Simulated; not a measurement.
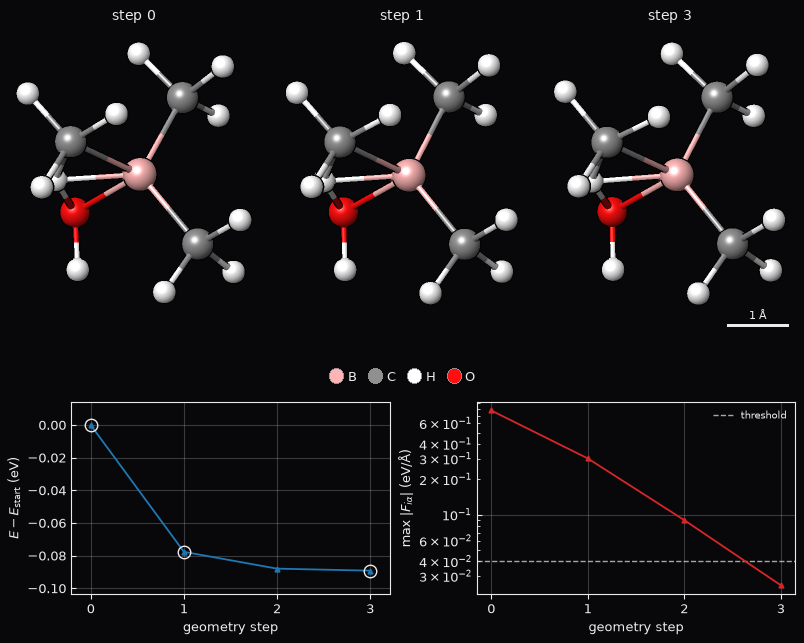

Frames of a constrained relaxation of C3H11BO, marked on the history of the run. The picture is a ball-and-stick view, seen at a tilt.

The reaction that was planned forms B1–O6, C2–H5 and breaks B1–C2, H5–O6 (atoms numbered from 1 in input order).

These are results of RKS PBE0-D4/def2-SVP, not measurements. Settings: held fixed: the distance between atoms 1 (B) and 6 (O), the distance between atoms 2 (C) and 5 (H), the distance between atoms 1 (B) and 2 (C), the distance between atoms 5 (H) and 6 (O), counting from 1; force threshold 0.04 eV/Å; at most 150 steps.

Describe the path.

The atom that moves furthest after the best rigid fit is an H atom (0.16 Å). Largest moves by element: H 0.16 Å, O 0.03 Å, C 0.03 Å, B 0.02 Å. Among the contacts that change: B–H 1.413 → 1.434 Å, B–C 1.612 → 1.594 Å, C–H 1.089 → 1.104 Å, H–O 0.958 → 0.964 Å. Bond angles that change, for instance: B–C–H 95.1° → 87.1°, H–C–H 145.7° → 138.7°, H–C–H 92.7° → 95.7°. Over 3 geometry steps the energy falls by 0.089 eV. Largest force component left free by the constraints: 0.77 eV/Å at the start, 0.025 eV/Å at the end. From step 0 to 1: an H atom moves most (0.13 Å), energy −0.078 eV. From step 1 to 3: an H atom moves most (0.05 Å), energy −0.012 eV.

Cost: a run of the PBE0-D4/def2-SVP calculation behind this (16 atoms in its input) took 6.5 s on 8 threads of Arm Neoverse V1. The command was `dft run in.yaml --threads 8 --pin off --events-out ev --progress --plain --max-ram 19148MiB`. The host was shared with other jobs. The program was a development build.
